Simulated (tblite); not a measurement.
GeBAsH5O: frequency calculation

GeBAsH5O, multiplicity 2, SMILES [GeH3][O]B[AsH], computed with GFN2-xTB, R-SCC, ALPB solvent nitromethane (tblite 0.8.0).

The geometry was optimised with GFN2-xTB.

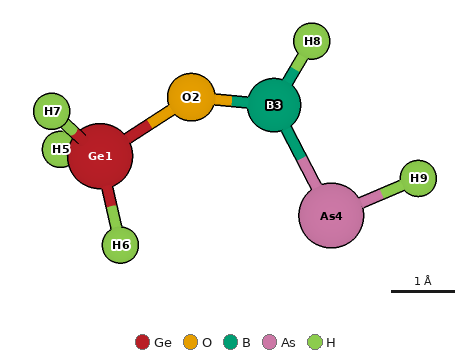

*The structure (ball-and-stick view, seen at a tilt; atoms are numbered from 1 in the order of the input). Sticks mark near contacts.*

Bond lengths as drawn: As–B 2.00 Å, As–H 1.52 Å, B–H 1.19 Å, B–O 1.34 Å, Ge–H 1.50 Å and Ge–O 1.74 Å.

Results in brief:

- outcome: converged
- total energy: −12.163864 hartree
- basis functions: 31
- largest force: 0.005 eV/Å
- zero-point energy: 0.043500 hartree
- dipole moment: 1.51 D
- wavenumbers, lowest and highest: 59i and 2447 cm⁻¹
- hardware: 1 thread of AMD EPYC (Zen 5), 192 GiB of memory available, shared host
- peak memory: 0.068 GiB

Remarks:

Also noted for this run: no spin polarisation.

Input file (calc.py):
```python
import json
import numpy as np
from tblite.interface import Calculator
from tblite.interface import symbols_to_numbers
from ase.data import atomic_masses

symbols = list(map(str, np.loadtxt("molecule.xyz", skiprows=2, usecols=0, dtype=str, ndmin=1)))
numbers = np.array(symbols_to_numbers(symbols))
positions = np.loadtxt("molecule.xyz", skiprows=2, usecols=(1, 2, 3), ndmin=2) / 0.52917721

calculator = Calculator("GFN2-xTB", numbers, positions, charge=0, uhf=1)
calculator.set("verbosity", 0)
calculator.set("accuracy", 0.01)
calculator.add("alpb-solvation", "nitromethane")
result = calculator.singlepoint()
h = 0.005  # bohr
n = positions.size
H, D = np.zeros((n, n)), np.zeros((n, 3))
for a in range(n):
    g, d = [], []
    for sign in (1, -1):
        x = positions.ravel().copy()
        x[a] += sign * h
        calculator.update(x.reshape(-1, 3))
        y = calculator.singlepoint()
        g.append(y.get('gradient').ravel())
        d.append(y.get('dipole'))
    H[a], D[a] = (g[0] - g[1]) / (2 * h), (d[0] - d[1]) / (2 * h)
mass = np.repeat(atomic_masses[numbers], 3)
H = (H + H.T) / 2 / np.sqrt(np.outer(mass, mass))
# project out translations and rotations
com = positions - atomic_masses[numbers] @ positions / atomic_masses[numbers].sum()
T = [np.tile(v, len(numbers)) for v in np.eye(3)] + [np.cross(com, v).ravel() for v in np.eye(3)]
U, sv, _ = np.linalg.svd((np.array(T) * np.sqrt(mass)).T)
Q = U[:, (sv > 1e-3 * sv.max()).sum():]
w, V = np.linalg.eigh(Q.T @ H @ Q)
freq = np.sign(w) * np.sqrt(np.abs(w)) * 5140.487
inten = (((Q @ V).T / np.sqrt(mass)) @ D) ** 2
inten = inten.sum(axis=1) * 974.88
print(f"E = {result.get('energy'):.8f} Eh, max gradient {np.abs(result.get('gradient')).max():.2e} Eh/bohr")
print("mode   frequency/cm^-1   IR/(km/mol)")
for i, (v, s) in enumerate(zip(freq, inten), 1):
    print(f"{i:4d} {v:14.2f} {s:14.3f}")
zpe = freq[freq > 0].sum() / 2 / 219474.63
print(f"imaginary modes: {(freq < -10).sum()}, zero-point energy {zpe:.6f} Eh = {zpe * 2625.4996:.4f} kJ/mol")
out = {k: np.asarray(result.get(k)).tolist() for k in ("energy", "gradient", "charges", "dipole", "orbital-energies", "orbital-occupations")}
out.update(symbols=symbols, positions=(positions * 0.529177210903).tolist(), frequencies=freq.tolist(), intensities=inten.tolist(), zpe=zpe)
json.dump(out, open("results.json", "w"))
```

File molecule.xyz:
```
9

Ge     0.037980     1.723007     0.032300
O      0.532346     0.166938    -0.569916
B      0.317865    -1.143039    -0.394760
As    -0.948933    -1.876529     0.968772
H     -0.956553     2.228562    -0.968768
H     -0.555304     1.585458     1.407851
H      1.318646     2.497900     0.021064
H      0.942331    -1.852465    -1.113260
H     -0.688478    -3.329932     0.617017
```

Run as:
```bash
python calc.py
```

Output:
```
E = -12.16386446 Eh, max gradient 9.01e-05 Eh/bohr
mode   frequency/cm^-1   IR/(km/mol)
   1         -59.16          0.146
   2          63.34          0.837
   3         141.87          1.583
   4         216.70          1.642
   5         294.89          7.214
   6         448.90         76.226
   7         568.57         96.643
   8         579.18        107.331
   9         593.22        165.881
  10         625.62          4.953
  11         724.44        122.500
  12         753.64        271.404
  13         784.87        175.907
  14         791.60        191.224
  15        1076.34         85.049
  16        1212.13        885.922
  17        1815.40        975.410
  18        1923.44        108.075
  19        2001.46        493.623
  20        2031.63        492.890
  21        2446.99        354.889
imaginary modes: 1, zero-point energy 0.043500 Eh = 114.2088 kJ/mol
```

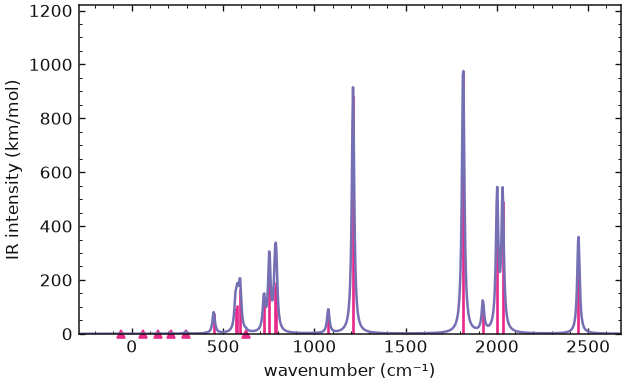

*Harmonic infrared spectrum, unscaled: sticks (degenerate modes added up, dark ones marked on the axis) with a Lorentzian envelope of 16 cm⁻¹ full width, scaled to the tallest stick; imaginary modes are drawn at negative wavenumbers.*

21 modes from 59i to 2447 cm⁻¹, 1 imaginary beyond 8i (59i cm⁻¹): not a clean minimum; so soft a mode can be a shallow saddle, an incomplete relaxation or noise of the force constants. The strongest line is at 1815 cm⁻¹ (975 km/mol).

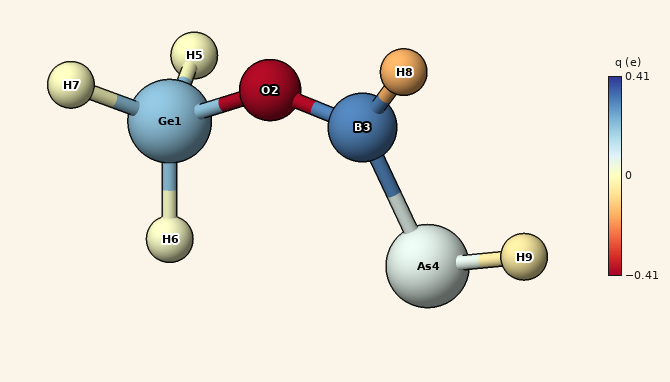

*Mulliken charges, as the colour of each atom (ball-and-stick view, seen at a tilt; atoms are numbered from 1 in the order of the input).*

By element: Ge +0.20, O −0.39, B +0.30, As +0.07 and H −0.15 to +0.01 e.

The tblite run behind this (9 atoms in its input) took 0.38 s of wall time on one thread of AMD EPYC 9R45 (Zen 5). The machine was shared, so the time is rough.
